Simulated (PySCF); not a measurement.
**C3H9ClOSi (SMILES CC(C)O[SiH2]Cl): density, localisation and related maps**

The calculation's input:

```
{"job": {"kind": "nmr", "xc": "PBE0", "basis": "pcSseg-1"}, "charge": 0, "multiplicity": 1}
C     -1.430537     0.875815    -1.004931
C     -0.479718    -0.163620    -0.422152
C     -0.977481    -0.699071     0.915852
O      0.777246     0.446010    -0.242651
Si     2.267775    -0.111150    -0.477665
Cl     3.396337     1.447279     0.048492
H     -2.401320     0.429621    -1.200952
H     -1.024892     1.267152    -1.934379
H     -1.548191     1.698528    -0.304475
H     -0.373337    -0.998501    -1.128440
H     -0.271442    -1.424529     1.313002
H     -1.072194     0.118537     1.626023
H     -1.945251    -1.176984     0.791468
H      2.497240    -0.444997    -1.881866
H      2.581353    -1.256102     0.375107
```

Command:

```sh
OMP_NUM_THREADS=1 python probes_run.py task.json out
```

Geometry: GFN2-xTB.

The calculation used PBE0/pcSseg-1, SCF density, gas phase, non-relativistic (PySCF).

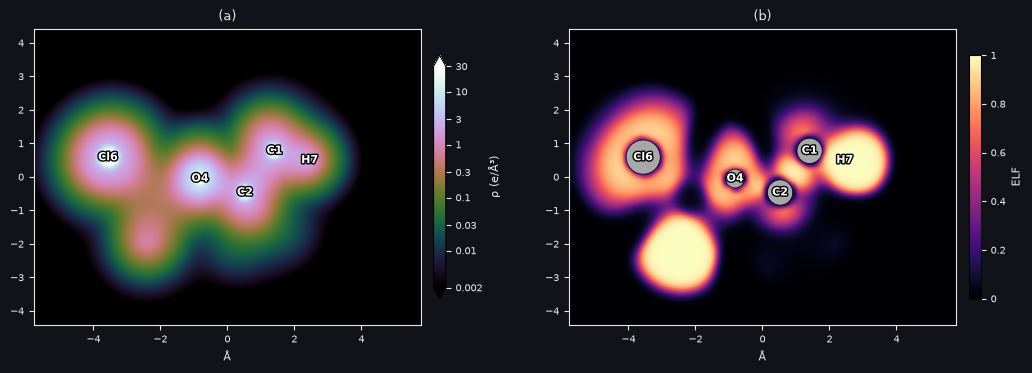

Figure 1. (a) total electron density; (b) ELF on the plane of atoms C1, C2 and O4. Grey discs cover the atomic cores in the ELF map.

Question: What does the map show?

Answer: The plane passes through C, O, Cl and H nuclei. C–O (1.41 Å): the density is about 2 e/Å³ at the midpoint, with its minimum of 1.7 e/Å³ about 0.5 Å from C; the ELF peaks at about 0.90 between the atoms: a polar covalent bond. C–C (1.52 Å): ρ is about 1.7 e/Å³ halfway; the ELF peaks at about 0.95 between the atoms (a shared electron pair). C–H (1.09 Å): ρ at the midpoint is about 2 e/Å³; the ELF climbs to about 1 towards the hydrogen, as it does in any bond to H (an ordinary covalent bond to hydrogen). The ELF also peaks beside Cl6 and O4, away from the bonds: lone-pair regions.

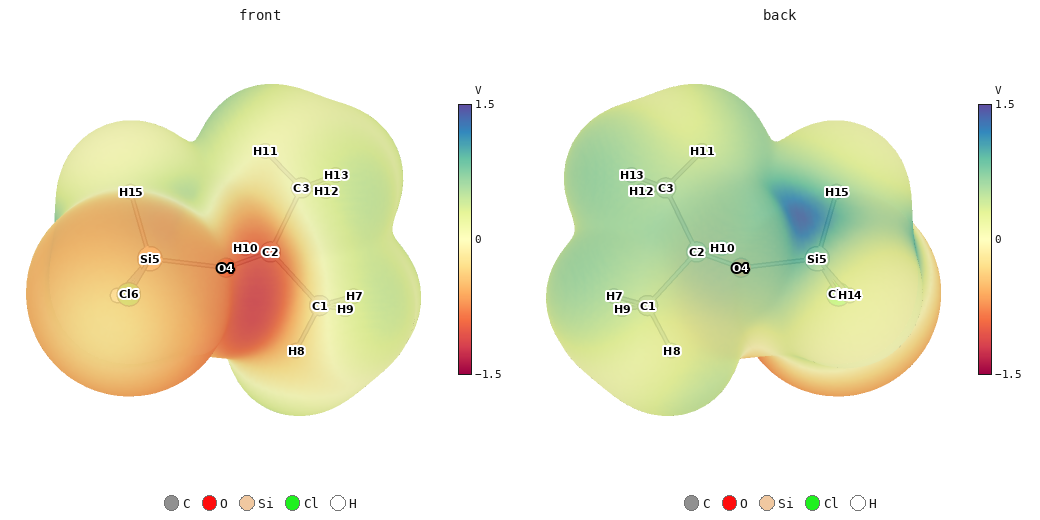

Figure 2. The electrostatic potential painted on the density surface at 0.001 e/bohr³, seen from the front and from behind; the colour scale runs from red (negative) to blue (positive).

Question: Describe the electrostatic potential map.

Answer: The most negative region (about −1.1 V) lies over O4, the most positive (about +1.2 V) over Si5. O4 is a likely acceptor of a hydrogen bond.

Question: How polar is the molecule by this calculation?

Answer: Its dipole moment is 2.67 D.

The PBE0/pcSseg-1 NMR shielding run behind this (15 atoms in its input) needed 23 s on one thread of Arm Neoverse V1, with a peak memory of 0.78 GiB. The host was shared with other jobs, which can slow a run.
